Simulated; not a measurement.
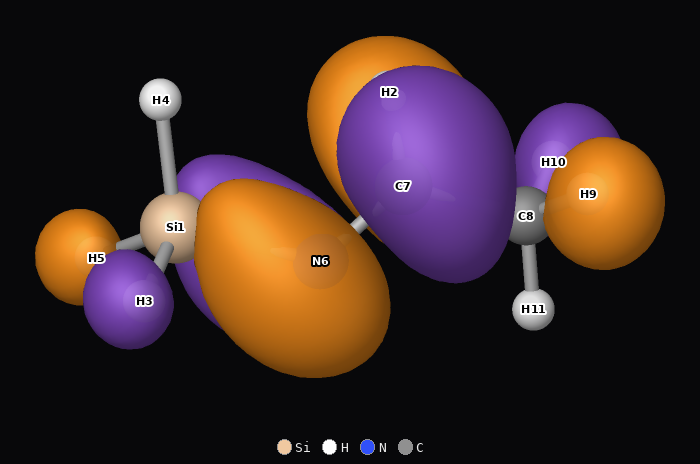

*C2H7NSi. The LUMO at ±0.08 Å⁻³ᐟ² (orange and purple are the two phases), seen at a tilt.*

The product side of a reaction path; geometry: PBE0-D4/def2-TZVP.

Method: RKS PBE0-D4/def2-TZVPP.

```yaml
atoms:
  - { symbol: Si, position_ang: [-0.3021, 1.2819, -1.5871] }
  - { symbol: H, position_ang: [-0.8177, -1.1331, -0.1357] }
  - { symbol: H, position_ang: [0.8357, 1.4815, -2.5196] }
  - { symbol: H, position_ang: [-1.3212, 0.4000, -2.2360] }
  - { symbol: H, position_ang: [-0.9179, 2.5985, -1.2846] }
  - { symbol: N, position_ang: [0.3091, 0.6069, -0.1085] }
  - { symbol: C, position_ang: [-0.0616, -0.5012, 0.3662] }
  - { symbol: C, position_ang: [0.4752, -1.0648, 1.6364] }
  - { symbol: H, position_ang: [0.9326, -2.0416, 1.4480] }
  - { symbol: H, position_ang: [-0.3421, -1.2362, 2.3446] }
  - { symbol: H, position_ang: [1.2100, -0.3919, 2.0762] }
```

Question: Where does this orbital lie, and at what energy?

Answer: Its weight (Hirshfeld) is mainly on C7 (about 40 %), N6 (about 30 %), Si1 (about 10 %) and C8 (about 5 %); π-antibonding (π*) across C7–N6. Its energy is −0.58 eV.

The PBE0-D4/def2-TZVPP run behind this (11 atoms in its input) took 2.1 s of wall time on 4 threads of Arm Neoverse V2. Command: `dft run in.yaml --threads 4 --pin off --events-out ev --progress --plain --max-ram 9574MiB`. The host was shared with other jobs. The program was a development build.
